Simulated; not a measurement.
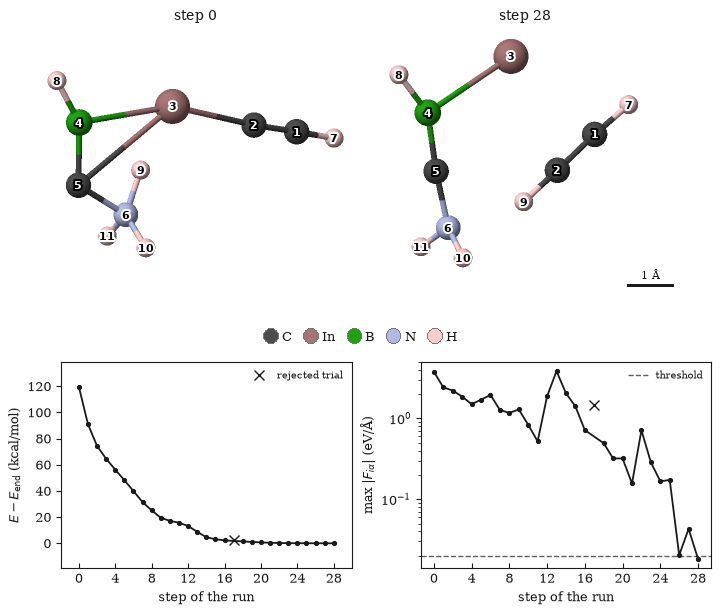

First and last geometry of a relaxation of C3H5BInN, with the history of the run. Style: ball-and-stick. Shown at a tilt.

The run was meant to prepare an end point of a later path (hydrogen shift) calculation, from a guessed geometry; whether the relaxed structure still is that end point isn't judged here.

Level of theory: RKS PBE0-D4/def2-SVP.

Input
```yaml
crystal:
  periodic: [false, false, false]
  atoms:
    - { symbol: C, position_ang: [0.62117, 1.36851, -3.49871] }
    - { symbol: C, position_ang: [0.09398, 1.14304, -2.43335] }
    - { symbol: In, position_ang: [-1.0287, 0.67485, -0.53021] }
    - { symbol: B, position_ang: [-1.53426, -0.23272, 1.67011] }
    - { symbol: C, position_ang: [-0.24291, -0.77492, 1.84392] }
    - { symbol: "N", position_ang: [0.79257, -0.63359, 0.82003] }
    - { symbol: H, position_ang: [1.09447, 1.56565, -4.42538] }
    - { symbol: H, position_ang: [-2.60199, -0.05959, 2.08284] }
    - { symbol: H, position_ang: [0.00227, -0.12765, 0.37163] }
    - { symbol: H, position_ang: [1.61066, -0.16935, 1.21545] }
    - { symbol: H, position_ang: [1.11718, -1.55496, 0.52556] }
basis:
  gaussian: { orbitals: def2-SVP }
hamiltonian:
  xc: pbe0
  dispersion: d4
relax:
  f_tol: 0.02
  max_steps: 50
```

Run as
```bash
dft run input.yaml --threads 2 --pin off --max-ram 3072MiB --backend cpu --events-out ev --progress --plain --runs-dir out
```

> Did the run converge, and what did it change?

It converged. Over 27 accepted moves (28 points after the start) the energy falls by 119.6 kcal/mol. The largest force component goes from 3.8 to 0.018 eV/Å. The line search rejected the trial step at point 17 of the run, counted from 0. The largest move after the best rigid fit is that of H9, 1.69 Å. By element the largest moves are H 1.69 Å, C 1.16 Å, In 1.13 Å, B 0.54 Å, N 0.33 Å. Near-neighbour distances that change, for instance: C2–H9 3.081 → 1.088 Å, In3–H9 1.588 → 3.332 Å, In3–N6 2.618 → 4.044 Å, N6–H9 1.040 → 2.049 Å. New bonds form, among them: C2–H9 (3.08 → 1.09 Å). Bonds break, among them: C2–In3 (2.26 → 2.97 Å), N6–H9 (1.04 → 2.05 Å). Among the angles between lasting bonds that change: B4–C5–N6 121.6° → 175.4°, In3–B4–H8 117.3° → 103.3°, In3–B4–C5 93.7° → 106.8°.

```
step  E − E(0), kcal/mol  largest force component, eV/Å      note
   0                0.00                         3.7775          
   1              -28.64                         2.4317          
   2              -45.30                         2.2114          
   3              -55.06                         1.8640          
   4              -63.36                         1.5005          
   5              -71.44                         1.7073          
   6              -79.76                         1.9544          
   7              -88.18                         1.2747          
   8              -94.49                         1.1691          
   9             -100.18                         1.2932          
  10             -102.52                         0.8350          
  11             -103.91                         0.5203          
  12             -106.45                         1.8809          
  13             -110.87                         3.8515          
  14             -115.06                         2.0525          
  15             -116.52                         1.4093          
  16             -117.43                         0.7178          
  17             -116.98                         1.4725  rejected
  18             -118.23                         0.4935          
  19             -118.63                         0.3196          
  20             -118.97                         0.3198          
  21             -119.25                         0.1568          
  22             -119.41                         0.7135          
  23             -119.57                         0.2864          
  24             -119.60                         0.1667          
  25             -119.62                         0.1731          
  26             -119.64                         0.0203          
  27             -119.65                         0.0430          
  28             -119.65                         0.0182
```

Run time: the PBE0-D4/def2-SVP relaxation behind this (11 atoms in its input) took 1.9 min of wall time on 2 threads of AMD EPYC 7B13 (Zen 3), with a peak memory of 0.34 GiB. The host was shared with other jobs. The program was a development build.
